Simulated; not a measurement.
## Single-point calculation, with input and output: OsSe

- system: OsSe (F-43m, 2 atoms in the cell)
- method: DFT, PBE, plane waves, PAW, spin-polarised

The structure was built on a prototype by a generator; it need not be a known phase. Some settings of this run were made unusual or wrong on purpose.

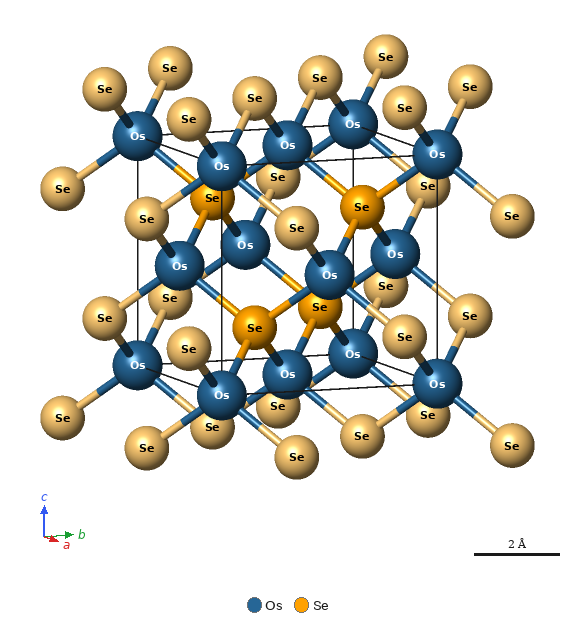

Figure 1. The structure as given in the input (ball-and-stick view of the cell 4 times as large as that of the calculation, set on its symmetry axes, seen slightly off an axis; neighbours outside the cell are drawn fainter). An atom can appear more than once, as a periodic image. Near neighbours in the periodic cell (some may lie outside the picture): Os has 4 Se at 2.39 Å; Se has 4 Os at 2.39 Å.

Outcome

- outcome: converged
- space group (tolerance 0.01 Å): F-43m (216)
- electrons treated: 32
- free energy: −16852.2527 eV
- Fermi energy: 13.761 eV
- net moment of the cell: 0.00 μB
- integrated absolute moment: 0.00 μB
- pressure: 0.10 GPa
- largest force (length of the vector): 0.040 eV/Å
- hardware: 2 threads of AMD EPYC (Zen 5), 64 GiB of memory available, shared host
- wall time: 19 s (CPU time 37 s)
- peak memory: 1.1 GiB

What went wrong

This input holds a deliberate fault: a mesh that breaks the symmetry (`kpoints.mp_grid.grid`). The mesh lacks the symmetry of the lattice, so spurious forces and shear stress can appear. The run converged all the same; its numbers are those of the faulty input and shouldn't be used. The program warns: some starting moments were not kept; the k-point mesh lowers the symmetry that the run can use.

The input
```yaml
crystal:
  lattice:
    - [0.0, 2.7546421506, 2.7546421506]
    - [2.7546421506, 0.0, 2.7546421506]
    - [2.7546421506, 2.7546421506, 0.0]
  atoms:
    - { symbol: Os, position: [0.0, 0.0, 0.0], spin: 1.0 }
    - { symbol: Se, position: [0.25, 0.25, 0.25] }
basis:
  ecutwfc: 420
  ecutrho_ratio: 4
kpoints:
  mp_grid: { grid: [10, 9, 11] }
hamiltonian:
  xc: pbe
scf:
  occupations: { method: gaussian, width: 0.05 }
  max_iter: 75
output:
  forces: true
  stress: true
magnetization:
  spin_polarized: true
```

Launch command:
```bash
dft run input.yaml --threads 2 --pin off --max-ram 2662MiB --backend cpu --events-out ev --progress --plain --runs-dir out
```

The program's output
```
Warning: crystal.symmetry: narrowed to the stabiliser of the k-point mesh — unitary ops 24 → 1; excluded 23 operations that carry a point of the 10×9×11 mesh (shift [0, 0, 0]) off the mesh (the run samples exactly the mesh kpoints.mp_grid names, as under crystal.symmetry.detect: false, and its converged state has the mesh's symmetry, not the crystal's; ε∞, the Born charges and the force constants of a linear response (`dielectric:` by the response, `phonons.method: dfpt`) are averaged over those of the crystal's operations that the state keeps within a tolerance, where `mesh_tensors`, `unaveraged_element` or `gamma_mean_max_change_ev_ang2` stands beside them; a row that `dielectric.field_direction` solves alone is averaged likewise, with nothing beside; a Γ-centred mesh of equal divisions is mapped onto itself by every operation and keeps the whole group, as does a half-shifted one under kpoints.further_shifts: images)
Engine: dft, x86_64-unknown-linux-gnu
Pseudopotentials: kind: paw
Pseudopotential: Os, paw, valence charge 16, recommended cutoff 420 eV (normal), Os.paw
Pseudopotential: Se, paw, valence charge 16, recommended cutoff 420 eV (normal), Se.paw
Functional definition: PBE
  parameter kappa = 0.804
  parameter beta = 0.06672455060314922
  exchange = pbe_x(kappa = kappa, mu = beta*pi^2/3)
  correlation = pbe_c(beta = beta)
Crystal: 2 atoms, lattice volume = 41.805 Å³
Basis set: ecut = 420 eV, 869 PW (Γ), exchange–correlation on 54×54×54 points (8 copies of the dense FFT grid, shifted against one another)
Bands: 21, of which v1, the nominal top of the filled ones, is band 16 counted from 1 (15 counted from 0)
Symmetry: 1 space group operations
k-points: 496 of 990 (time reversal used)
Non-local potential: Os, projectors of the file, l = 0: 3, l = 1: 2, l = 2: 2, l = 3: 1
Non-local potential: Se, projectors of the file, l = 0: 2, l = 1: 2, l = 2: 3, l = 3: 1
PAW form: soft (Blöchl's): semilocal exchange-correlation on the pseudo side does not see the compensation charge
PAW one-centre angular grid: Os, 590 points (default); XC on 64 Gauss nodes
PAW one-centre angular grid: Se, 590 points (default); XC on 64 Gauss nodes
Initial density: superposition of atomic densities (chi_scale 0.1, normalization cell)
Starting moments: Σ|m| = 1 μB on 1 of 2 sites
Initial wavefunctions: pseudopotential atomic-orbital guess
Functional: x = pbe(κ = 0.804, μ = 0.2195149727645171), c = pbe(β = 0.06672455060314922)
iter 1 solved again at ethr=1.09e-3 eV; its pass at ethr=3.10e-3 eV (dr2=3.48e-1 eV) is discarded
SCF iter   1: F=—  HF=-16851.528623 eV  |F-HF|=—  |Δ(HF+E_count)|=         —  Δρ=3.17e-2 (↑2.86e-2 ↓3.17e-2)  dr2=3.52e-1  dr2_m=1.78e-1  M=0.150 μB ∫|m|=0.187 μB  β_m=0.30  ethr=1.09e-3  ⟨swp⟩=1.0  Hψ=122525  notcnv=0
Mixer restart at iter 1: flushing history
preconditioner: auto → Kerker (q_TF=auto, 2.609 Å⁻¹)  [metal: Δε(μ)=0.001 eV  Ē_g=9.755 eV  σ=0.050 eV  W_gap=0.01  n_scr=14 (ndim 8)  ℏωp=21.5 eV  f_vac=0.003  D(μ)=1.44/eV (n_scr^D=14)]
spin=Collinear: Kerker preconditioning applied to the charge; magnetization (m = ρ↑ − ρ↓) channel mixes plain (no charge-response kernel on spin).
SCF iter   2: F=—  HF=-16851.817534 eV  |F-HF|=—  |Δ(HF+E_count)|=   2.89e-1  Δρ=2.51e-2 (↑2.01e-2 ↓2.51e-2)  dr2=2.66e-1  dr2_m=9.51e-2  M=0.125 μB ∫|m|=0.157 μB  β_m=0.65  ethr=1.09e-3  ⟨swp⟩=1.8  Hψ=22400  notcnv=0
SCF iter   3: F=—  HF=-16852.262203 eV  |F-HF|=—  |Δ(HF+E_count)|=   4.45e-1  Δρ=4.88e-3 (↑3.13e-3 ↓4.88e-3)  dr2=4.61e-2  dr2_m=7.42e-4  M=0.031 μB ∫|m|=0.040 μB  β_m=0.82  ethr=8.31e-4  ⟨swp⟩=2.1  Hψ=31215  notcnv=0
SCF iter   4: F=—  HF=-16852.246251 eV  |F-HF|=—  |Δ(HF+E_count)|=   1.60e-2  Δρ=1.42e-3 (↑1.42e-3 ↓1.39e-3)  dr2=3.47e-3  dr2_m=1.90e-5  M=0.007 μB ∫|m|=0.009 μB  β_m=0.89  ethr=1.44e-4  ⟨swp⟩=2.9  Hψ=45511  notcnv=0  defer=687
SCF iter   5: F=—  HF=-16852.251857 eV  |F-HF|=—  |Δ(HF+E_count)|=   5.61e-3  Δρ=8.77e-4 (↑8.77e-4 ↓7.81e-4)  dr2=1.74e-3  dr2_m=5.44e-6  M=0.004 μB ∫|m|=0.004 μB  β_m=0.86  ethr=1.09e-5  ⟨swp⟩=2.3  Hψ=35355  notcnv=0  defer=700
SCF iter   6: F=—  HF=-16852.252540 eV  |F-HF|=—  |Δ(HF+E_count)|=   6.83e-4  Δρ=2.86e-4 (↑2.85e-4 ↓2.86e-4)  dr2=1.73e-4  dr2_m=3.31e-6  M=0.002 μB ∫|m|=0.002 μB  β_m=0.93  ethr=5.45e-6  ⟨swp⟩=2.0  Hψ=35876  notcnv=0  defer=749
SCF iter   7: F=—  HF=-16852.252700 eV  |F-HF|=—  |Δ(HF+E_count)|=   1.59e-4  Δρ=1.08e-4 (↑1.08e-4 ↓1.05e-4)  dr2=2.70e-5  dr2_m=3.71e-9  M=0.000 μB ∫|m|=0.000 μB  β_m=0.97  ethr=5.39e-7  ⟨swp⟩=2.0  Hψ=27616  notcnv=0  defer=810
SCF iter   8: F=—  HF=-16852.252731 eV  |F-HF|=—  |Δ(HF+E_count)|=   3.10e-5  Δρ=3.60e-5 (↑3.60e-5 ↓2.25e-5)  dr2=2.24e-6  dr2_m=4.86e-8  M=-0.000 μB ∫|m|=0.000 μB  β_m=0.98  ethr=8.44e-8  ⟨swp⟩=2.0  Hψ=27322  notcnv=0  defer=810
SCF iter   9: F=—  HF=-16852.252732 eV  |F-HF|=—  |Δ(HF+E_count)|=   1.35e-6  Δρ=1.25e-5 (↑7.49e-6 ↓1.25e-5)  dr2=2.23e-7  dr2_m=5.79e-9  M=-0.000 μB ∫|m|=0.000 μB  β_m=0.99  ethr=7.01e-9  ⟨swp⟩=2.0  Hψ=27782  notcnv=0  defer=810
SCF iter  10: F=—  HF=-16852.252732 eV  |F-HF|=—  |Δ(HF+E_count)|=   6.40e-8  Δρ=2.28e-6 (↑2.28e-6 ↓2.27e-6)  dr2=1.36e-8  dr2_m=1.71e-11  M=-0.000 μB ∫|m|=0.000 μB  β_m=1.00  ethr=6.98e-10  ⟨swp⟩=2.0  Hψ=26815  notcnv=0  defer=810
SCF iter  11: F=-16852.252732 eV  HF=-16852.252732 eV  |F-HF|=1.16e-9  |Δ(HF+E_count)|=   5.11e-9  Δρ=1.15e-6 (↑1.15e-6 ↓8.29e-7)  dr2=2.40e-9  dr2_m=1.93e-11  M=0.000 μB ∫|m|=0.000 μB  ethr=4.26e-11  ⟨swp⟩=2.0  Hψ=60910  notcnv=0
SCF 1 converged in 11 iterations: F = -16852.252732 eV  dr2 = 2.40e-9
  greatest PAW one-centre occupation: 1.000 electrons in one spin orbital (limit 2), on the Se atom at site 1 (counted from 0), in its partial waves of l = 2
```

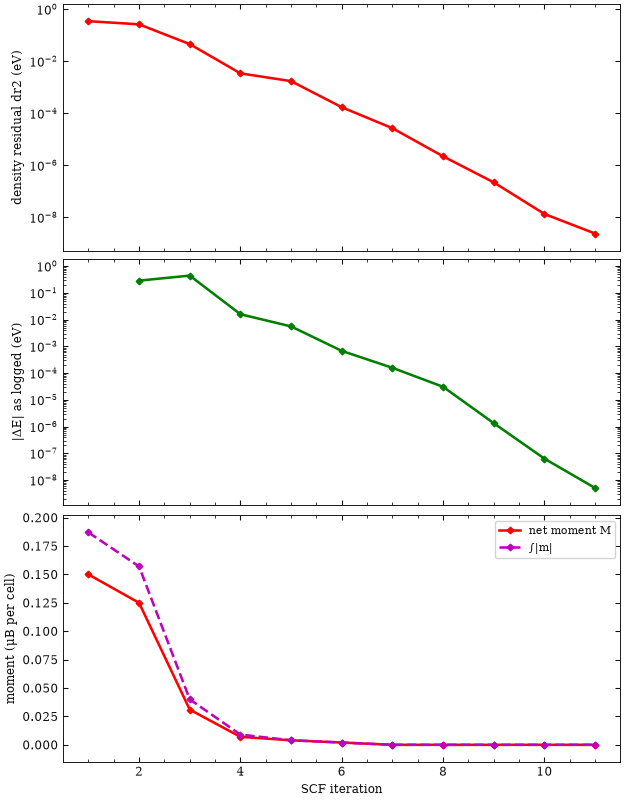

Figure 2. Convergence of the self-consistent field: density residual dr2, size of the energy change and magnetic moment against the SCF iteration. The residual falls at every step. The net moment goes from 0.1 to 0.0 μB per cell, and ∫|m| falls to zero.

```
WARN: the starting moments were not kept: the SCF closed with an absolute magnetisation of 1.3e-5 μB, where they sum to 1 μB in size (1 site). That is at most 0.1 of that sum. Measured as dr2_m measures the in/out step, that magnetisation stands 5.9e-11 eV from none, at or under the dr2_threshold of 1.0e-7 eV: it is no larger than a step whose dr2_m would equal this threshold. The system may hold no moment; this SCF shows only that its start led to no more than that. To try another start: raise the starting moments (crystal.atoms[].spin, magnetization.per_species, magnetization.initial_magnetization, or on a non-collinear deck that types none of these the spinor_matrix: blocks that start its atoms; where the total moment is fixed, keep their sum and leave initial_magnetization as it is; typed ones take the place of any that the run laid by itself, positive ones on a crystal's lanthanoids without a Hubbard term where scf.initial_density.shell_occupations: [] is typed) or, if the notice of its spin-set hold's release reads "site moments contracting" or "site moments show no strong build", lengthen the hold (scf.mixing.spin_hold: { on: { confirm: 4 } }). Each may lead to a state that holds a moment. A second SCF, from the converged charge density, with the starting moments and any scf.initial_density.shell_occupations laid on it anew, would have followed, and was not run: the deck does not ask for one (magnetization.retry_lost_moments is false, the default). To let it run, set magnetization.retry_lost_moments: true and run the deck again, where that key's refused combinations let it; where memory then withholds it, that run's warning says so.
SCF converged after 11 iterations
Magnetization: 0.0000 μB (16.0000 up, 16.0000 down)
Absolute magnetization: 0.0000 μB (∫|ρ↑−ρ↓|, with the PAW one-centre terms)
Spin contamination: 0.0000 ħ² per cell (⟨S²⟩ above its minimum at these occupations)
Per-site moments (μB) at R_I (Å): [(9.665996738089114e-6, 0.9840559083114372), (-4.5767891050055165e-7, 0.9840559083114372)]
Free energy (F): -16852.252732 eV
Harris-Foulkes:  -16852.252732 eV  (|F-HF|=1.16e-9)
Internal energy: -16852.250499 eV  (E = F + TS)
E sigma→0 (E₀):  -16852.251616 eV
Entropy (-TS):   -0.002233 eV (-1.117 meV/atom)
Fermi energy:    13.761307 eV
--- Per-component energies (eV) ---
  E_band       = -573.189545
  E_kinetic    = 684.825505
  E_local      = -3797.569931  (includes V_loc(G=0)·N_el)
  E_nonlocal   = -594.148180
  E_hartree    = 1755.391835
  E_xc         = -369.881492
  E_vxc        = -380.933515  (∫ρ·V_xc dr)
  E_paw        = -10926.514901  (= ΣΔE_a)
  E_vpaw       = 3.852478  (= ΣTr[D̂ρ^β])
  E_aug_tail   = -0.000695  (compensation charges beyond the density's cutoff)
  E_ewald      = -3604.352640
  E_smearing   = -0.002233  (= −TS)
  E_closure    = -0.000000  (closes the sum)
  Σ components = -16852.252732   (vs F -16852.252732, Δ=0.00e0)
--- Forces (eV/Å), atoms counted from 1 ---
  atom   1  Os     0.01034248    -0.03316869    -0.01886972
  atom   2  Se    -0.01034327     0.03317061     0.01886923
  max |Σ_I F_I| component: 1.92e-6 eV/Å
--- Stress (GPa, compression-positive) ---
       -0.186488      -0.040826      -0.266070
       -0.040826       0.261955       0.130270
       -0.266070       0.130270       0.222971
  P = ⅓ Tr σ = 0.0995 GPa (0.995 kbar)
```
